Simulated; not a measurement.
**Run report: C2H6S2, single-point calculation**

- system: C2H6S2, multiplicity 3
- method: r2SCAN/cc-pVDZ, UKS

The geometry is that of the parent species in another charge or spin state. The geometry comes from this level: PBE0-D4/def2-TZVP.

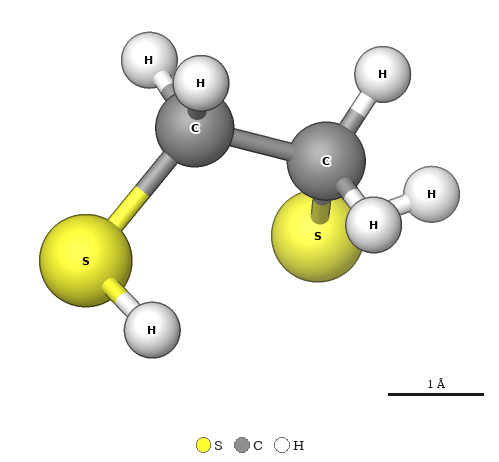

Fig. 1: The structure (ball-and-stick view, seen at a tilt). Bond lengths as drawn: C–C 1.51 Å, C–H 1.09 Å, C–S 1.81 to 1.82 Å and H–S 1.34 Å.

Input
```yaml
crystal:
  periodic: [false, false, false]
  atoms:
    - {symbol: S, position_ang: [-1.358380, 0.439560, -1.287320]}
    - {symbol: C, position_ang: [-0.269010, 0.629000, 0.156960]}
    - {symbol: C, position_ang: [0.304070, -0.708350, 0.574850]}
    - {symbol: S, position_ang: [1.193920, -1.583080, -0.735920]}
    - {symbol: H, position_ang: [-2.158550, 1.474230, -0.985360]}
    - {symbol: H, position_ang: [-0.849690, 1.044060, 0.983190]}
    - {symbol: H, position_ang: [0.536230, 1.328480, -0.079790]}
    - {symbol: H, position_ang: [-0.500020, -1.390110, 0.860310]}
    - {symbol: H, position_ang: [0.958460, -0.582070, 1.440130]}
    - {symbol: H, position_ang: [2.142980, -0.651680, -0.927040]}
basis:
  gaussian:
    orbitals: cc-pVDZ
magnetization:
  spin_polarized: true
  initial_magnetization: 2
hamiltonian:
  xc: r2scan
accuracy: high
output:
  orbitals: {seedname: orbitals}
```

Run as:
```bash
dft run job.yaml --threads 1 --pin off --max-ram 3480MiB --events-out events.jsonl --progress --plain --runs-dir runs
```

The program's output
```
Functional definition: r2SCAN
  name "r2SCAN"
  parameter k0 = 0.174
  parameter k1 = 0.065
  parameter a1 = 4.9479
  exchange = r2scan_x(k0 = k0, k1 = k1, a1 = a1)
  correlation = r2scan_c
2294 factors; integrals over basis functions are off by at most 4.0e-9 eV
mean field evaluation 1: about -23827.4231 eV, gradient 3.7e1 eV
mean field evaluation 2: about -23797.7154 eV, gradient 7.5e1 eV
mean field evaluation 4: about -23827.0318 eV, gradient 2.8e1 eV
mean field evaluation 8: about -23834.6419 eV, gradient 1.0e0 eV
mean field evaluation 16: about -23834.6603 eV, gradient 1.3e-1 eV
mean field evaluation 32: about -23832.6435 eV, gradient 8.3e0 eV
mean field evaluation 64: about -23834.3402 eV, gradient 4.1e-1 eV
mean field -23834.66144606 eV, -875.9076524289 hartree, gradient 2.8e-8 eV, S^2 2.004497; 8 other end points of the search recorded, 0 dependent functions left out
reference -23834.66144797 eV, -875.9076524990 hartree; 26, 24 occupied and 68, 70 virtual orbitals, 2294 factors
Total energy: -23834.66144797 eV, -875.9076524990 hartree
```

Results in brief

- outcome: converged
- total energy: −875.907652 hartree
- basis functions: 94
- ⟨S²⟩: 2.004
- SCF solution under orbital rotations: stable
- HOMO (either spin): −0.94 eV
- LUMO (either spin): −5.58 eV
- hardware: 1 thread of Arm Neoverse V1, 24 GiB of memory available, shared host
- wall time: 2.2 min
- peak memory: 0.54 GiB
